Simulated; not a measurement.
# GaN (F-43m): Sn_Ga, q = +1, part 2 of 2

One charge state (+1) of a substitutional impurity in GaN (F-43m), run in a cell of 54 host atoms with 1 Ga taken out and 1 Sn put in.

Plane-wave PAW DFT, r2SCAN; relaxation and single points of a defect supercell at fixed charge in a uniform background.

So far: The structure; Relaxation, r2SCAN.

### 3. Single point on the relaxed structure

Level of this step: plane-wave PAW DFT, r2SCAN; single point of a charged defect supercell on the structure relaxed with r2SCAN; PAW set soft_1.

This run also reports how far each state near the gap is spread.

File qp1.point/input.yaml:

```yaml
crystal:
  checkpoint: "../qp1.relax.run"
  host: checkpoint
total_charge: 1
basis:
  ecutwfc: 500
  xc_grid: 2
hamiltonian:
  xc: r2scan
  pseudopotentials: { kind: paw, paw: { folder: soft_1 } }
kpoints:
  mp_grid: { grid: [2, 2, 2], shift: [0.5, 0.5, 0.5] }
scf:
  occupations: { method: fixed }
  max_iter: 60
output:
  forces: true
  eigenvalues: true
  charged_corrections:
    epsilon: 6.0
    static_epsilon: 10.56
    defect_position: [0.333333, 0.666667, 0.666667]
  eigenstates: { localisation: true }
  populations: true
  band_densities: [{ bands: [v1, v1] }, { bands: [c1, c1] }]
  write_density: true
  write_potential: true
  volumetric_format: npy
  elf: true
checkpoint:
  read: "../qp1.relax.run"
  write: "../qp1.point.run"
  compress: false
  write_wavefunctions: false
  write_every: 100000
```

Command:

```sh
> dft run input.yaml --threads 4 --pin off --max-ram 7536MiB --backend cpu --events-out ev --progress --plain --runs-dir out
```

Numbers of over 12 decimals in the logs are rounded to 6 here.

The log of the run:

```text
[...]
crystal.checkpoint: the structure is that of <dir>, a `relax` run, at its step 4: its result, under r2scan at a charge of 1 e; 54 atoms read, 0 with a starting moment; crystal.structure_sha256 for this input is
[...]
Crystal: 54 atoms, lattice volume = 614.353 Å³
Basis set: ecut = 500 eV, 15593 PW (Γ), exchange–correlation on 144×144×144 points (8 copies of the dense FFT grid, shifted against one another)
Bands: 297, of which v1, the nominal top of the filled ones, is band 243 counted from 1 (242 counted from 0)
Symmetry: 1 space group operations
[...]
k-points: 4 of 8 (time reversal used)
[...]
SCF iter   1: F=—  HF=-115019.948069 eV  |F-HF|=—  |Δ(HF+E_count)|=         —  Δρ=8.23e-7  dr2=3.92e-9  dr2_τ=3.85e-10  ethr=2.55e-12  ⟨swp⟩=3.0  Hψ=2925  notcnv=0
[...]
SCF iter   2: F=-115019.948069 eV  HF=-115019.948069 eV  |F-HF|=1.05e-9  |Δ(HF+E_count)|=   1.83e-9  Δρ=5.30e-7  dr2=1.80e-9  dr2_τ=3.01e-11  ethr=1.00e-12  ⟨swp⟩=6.0  Hψ=5494  notcnv=0
SCF 1 converged in 2 iterations: F = -115019.948069 eV  dr2 = 1.80e-9
[...]
SCF converged after 2 iterations
Free energy (F): -115019.948069 eV
[...]
Internal energy: -115019.948069 eV  (E = F + TS)
E sigma→0 (E₀):  -115019.948069 eV
Fermi energy:    9.588042 eV
[...]
--- Forces (eV/Å), atoms counted from 1 ---
  atom   1  Ga     0.00443590     0.00053732    -0.00146174
  atom   2  N     -0.00176941     0.00039370     0.00573436
  [... 15 atoms left out ...]
  atom  18  N     -0.00690807     0.00147531     0.00408012
  [... 2 atoms left out ...]
  atom  21  Ga     0.00878689    -0.00741686     0.00897421
  [... 1 atom left out ...]
  atom  23  Ga     0.00790256    -0.00516357     0.00972635
  [... 6 atoms left out ...]
  atom  30  N      0.00342831    -0.00881840     0.00711157
  [... 2 atoms left out ...]
  atom  33  Ga    -0.00996002    -0.01205346    -0.00798249
  atom  34  N      0.00712558     0.00254946    -0.00361199
  atom  35  Sn     0.00247784    -0.00384397    -0.00070529
  atom  36  N     -0.00417266     0.00195092    -0.00359340
  [... 14 atoms left out ...]
  atom  51  Ga    -0.00725470     0.00273100     0.00795080
  [... 1 atom left out ...]
  atom  53  Ga    -0.00462260     0.00573021     0.00633101
  [... 1 atom left out ...]
  max |Σ_I F_I| component: 6.24e-3 eV/Å
--- Charged-cell corrections in eV (Makov–Payne, q = +1.000 e, ε = 6.000 of the electrons, 10.560 with the ions) ---
[...]
E_corr1          = +0.407697  (monopole, q²α_M/2εL)
  F Makov-Payne    = n/a  (the rows are of the electrons' constant alone; dft place-levels tells what screens the charge)
[...]
--- Band table (eV) ---
[...]
[... further k-points left out ...]
--- Löwdin populations: 54 sites ---
  site symbol       q [e]
     0     Ga     12.1507
     1      N      5.7970
  [... 15 atoms left out ...]
    17      N      5.8382
  [... 2 atoms left out ...]
    20     Ga     12.1606
  [... 1 atom left out ...]
    22     Ga     12.1605
  [... 6 atoms left out ...]
    29      N      5.8381
  [... 2 atoms left out ...]
    32     Ga     12.1606
    33      N      5.8381
    34     Sn     12.4506
    35      N      5.8380
  [... 14 atoms left out ...]
    50     Ga     12.1606
  [... 1 atom left out ...]
    52     Ga     12.1606
  [... 1 atom left out ...]
  spilling = 0.001687 (of n_electrons = 486.000000)
--- Band densities, each state counted as filled ---
  window                                       electrons  max residual (eV)  cut levels
  bands: [v1, v1]                               2.000000             2.6e-9           1
  bands: [c1, c1]                               2.000000             7.9e-6           0
```

The job ended after 54 s (4 threads of Arm Neoverse V2, shared host; peak memory 4.3 GiB; 3.5 min of CPU time).

From eigenstates.tsv, first k-point; energies on the run's zero. The participation number counts the atoms that a state is spread over, of 54; bands count from 0.

| spin | band | energy (eV) | occupation | participation | largest share on | share |
| --- | --- | --- | --- | --- | --- | --- |
| both | 237 | 8.872 | 2.00 | 30.0 | N38 | 0.07 |
| both | 238 | 8.881 | 2.00 | 30.6 | N22 | 0.05 |
| both | 239 | 9.120 | 2.00 | 36.4 | N38 | 0.04 |
| both | 240 | 9.120 | 2.00 | 36.4 | N38 | 0.04 |
| both | 241 | 9.588 | 2.00 | 34.0 | N40 | 0.04 |
| both | 242 | 9.588 | 2.00 | 34.0 | N2 | 0.04 |
| both | 243 | 12.337 | 0.00 | 45.4 | Sn35 | 0.06 |
| both | 244 | 13.822 | 0.00 | 23.1 | Sn35 | 0.14 |
| both | 245 | 14.142 | 0.00 | 43.2 | Sn35 | 0.06 |
| both | 246 | 14.222 | 0.00 | 44.1 | Sn35 | 0.06 |
| both | 247 | 14.223 | 0.00 | 44.2 | Sn35 | 0.06 |

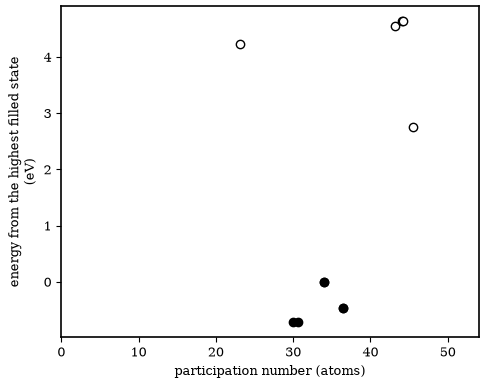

States next to the filling edge at the first k-point: energy against spread. Filled marks are occupied, open marks empty.

Under r2SCAN at the first k-point of a 2×2×2 shifted mesh, the highest filled state is spread over 34 of 54 atoms, and the lowest empty one, 2.75 eV above it, is spread over 45 of 54 atoms.

Löwdin populations of the atoms near the centre, and their excess over far atoms of the same element, which can also hold differences between inequivalent host sites (the log counts sites from 0):

| atom | distance from the centre (Å) | electrons | excess |
| --- | --- | --- | --- |
| Sn35 | 0.01 | 12.451 | - |
| N34 | 2.04 | 5.838 | 0.040 |
| N36 | 2.04 | 5.838 | 0.040 |
| N18 | 2.04 | 5.838 | 0.040 |
| N30 | 2.04 | 5.838 | 0.040 |
| Ga21 | 3.22 | 12.161 | 0.011 |
| Ga23 | 3.22 | 12.161 | 0.011 |
| Ga51 | 3.22 | 12.161 | 0.011 |

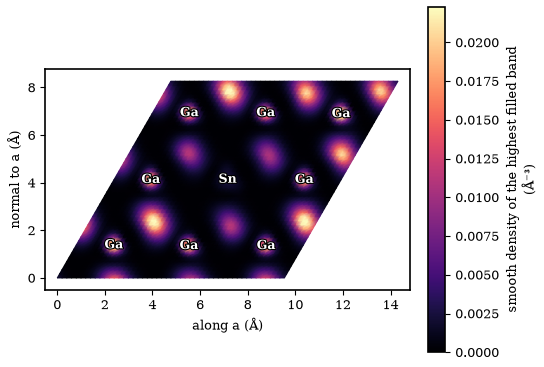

Smooth density of the highest filled band in the ac plane at fractional y = 0.667, through the centre, with atoms of Ga and Sn within 0.45 Å of it.

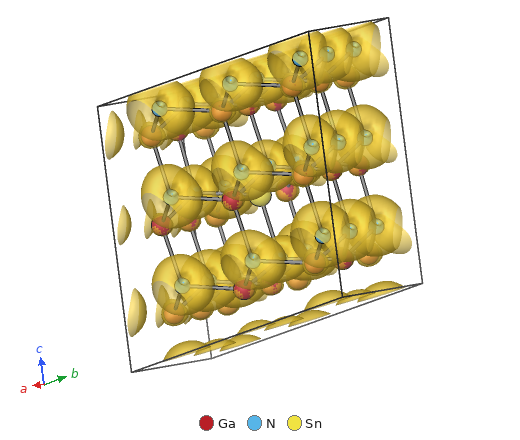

Surface of smooth density of the highest filled band = 0.0069 Å⁻³, which holds about 70 % of the integral of its size.

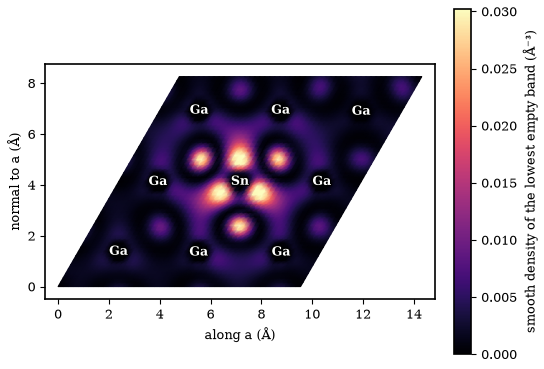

Smooth density of the lowest empty band in the ac plane at fractional y = 0.667, through the centre, with atoms of Ga and Sn within 0.45 Å of it.

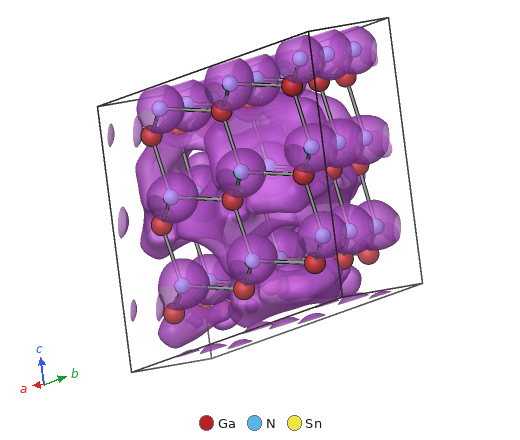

Surface of smooth density of the lowest empty band = 0.0032 Å⁻³, which holds about 70 % of the integral of its size.

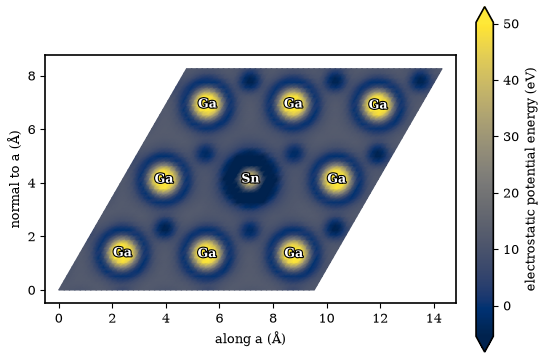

Electrostatic potential energy in the ac plane at fractional y = 0.667, through the centre, with atoms of Ga and Sn within 0.45 Å of it. With pseudopotentials it is smooth inside the atoms' cores, unlike the true potential.

### 4. Outcome

| Item | Value |
| --- | --- |
| charge | +1 |
| total moment | none, the run has no spin polarisation |
| energy gained in the first finished relaxation of this state as set up | 1.98 eV, from the randomly displaced start |
| largest displacement from the ideal sites | 0.09 Å |
| neighbours of Sn35 | N 2.04, N 2.04, N 2.04, N 2.04, Ga 3.22, Ga 3.22, Ga 3.22, Ga 3.22, Ga 3.22, Ga 3.22, Ga 3.22, Ga 3.22, Ga 3.22, Ga 3.22 Å |
| move of Sn35 off its site | 0.00 Å |
| highest filled state at the first k-point | spread over 34 of 54 atoms |
| lowest empty state at the first k-point | 2.75 eV above it, spread over 45 of 54 atoms |

At charge +1 the cell relaxes by 1.98 eV from its start (a figure that depends in part on that start) in its first finished relaxation; after the last one (r2SCAN) atoms stand up to 0.09 Å from the ideal sites; at the first k-point the highest filled state is spread over 34 of 54 atoms and the lowest empty one lies 2.75 eV above it. The energy fell by 1.983 eV from the randomly displaced start; against the sites as typed, N30 ends farthest off, by 0.09 Å, once the mean shift is taken out. Limits: r2SCAN makes the gap too small and tends to spread out bound carriers; spin–orbit coupling, which can matter with heavy atoms, is left out.

[Logs are printed without paths, hosts, clocks, repeated set-up lines and the standing remarks that a program may print on its own settings, such as how far it seeks lower states.]

[Hosts, paths, dates, database ids (printed as entryN), source tags and the programs' standing remarks are cut or masked in the printed files.]

[A defect's name tells the site on which it was built; relaxed atoms can leave that site.]

[For some hosts the program warned that the k-mesh of the response run may be too coarse for force constants and the static dielectric constant; such warnings are not shown here.]
